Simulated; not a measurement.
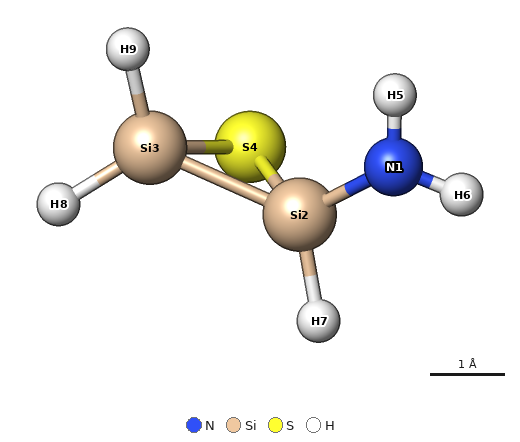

The structure as given in the input (ball-and-stick view, seen at a tilt; atoms are numbered from 1 in the order of the input). Bond lengths as drawn: H–N 1.01 Å, H–Si 1.48 Å, N–Si 1.70 Å, Si–Si 2.24 Å and S–Si 2.16 Å.

**Single-point calculation, with input and output: Si$_{2}$NH$_{5}$S**

System: Si$_{2}$NH$_{5}$S, SMILES N[SiH]1[SiH2]S1.
Method: RKS CAM-B3LYP-d3bj/cc-pVDZ.

The geometry comes from this level: PBE0-D4/def2-TZVP.

Input:
```yaml
crystal:
  periodic: [true, true, true]
  atoms:
    - {symbol: N, position_ang: [-0.230398, 1.674104, -0.723896]}
    - {symbol: Si, position_ang: [0.252282, 0.041616, -0.660700]}
    - {symbol: Si, position_ang: [0.298380, -1.195232, 1.207606]}
    - {symbol: S, position_ang: [-1.167893, -1.552823, -0.336838]}
    - {symbol: H, position_ang: [-0.820913, 2.071011, -0.011432]}
    - {symbol: H, position_ang: [-0.368106, 2.122483, -1.615602]}
    - {symbol: H, position_ang: [1.141645, -0.197809, -1.817906]}
    - {symbol: H, position_ang: [1.248724, -2.308170, 1.452296]}
    - {symbol: H, position_ang: [-0.265323, -0.701582, 2.489372]}
basis:
  gaussian: {orbitals: cc-pVDZ, fitting: {mean_field: def2-universal-jkfit}}
hamiltonian: {xc: {name: CAM-B3LYP}, dispersion: d3bj}
scf: {lower_state_search: light}
output: {forces: true}
```

Launch command:
```bash
dft run in.yaml --threads 2 --pin off --events-out ev --progress --plain --max-ram 4352MiB
```

What the program printed:
```
Error: YAML parse error: error: line 2 column 3: crystal: missing field `lattice` (a structure is typed as `lattice` and `atoms`, a molecule's as `atoms` in Å alone, or read from a run's directory, `checkpoint`)
 --> <input>:2:3
  |
1 | crystal:
2 |   periodic: [true, true, true]
  |   ^ crystal: missing field `lattice` (a structure is typed as `lattice` and `atoms`, a molecule's as `atoms` in Å alone, or read from a run's directory, `checkpoint`)
3 |   atoms:
4 |     - {symbol: N, position_ang: [-0.230398, 1.674104, -0.723896]}
  |
```

Outcome:

```csv
quantity,value
outcome,refused by the program
hardware,"2 threads of Arm Neoverse V2, 23 GiB of memory available, shared host"
```

What went wrong:

This input holds a deliberate fault: periodic. The program refused the input: “YAML parse error: error: line 2 column 3: crystal: missing field `lattice` (a structure is typed as `lattice` and `atoms`, a molecule's as `atoms` in Å alone, or read from a run's directory, `checkpoint`) --> <input>:2:3 | 1 | crystal: 2 | periodic: [true, true, true] | ^ crystal: missing field `lattice` (a structure …”

Time and hardware: the run behind this (9 atoms in its input) lasted 0.05 s of wall time on 2 threads of Arm Neoverse V2. The machine was shared, and the program was a development build.
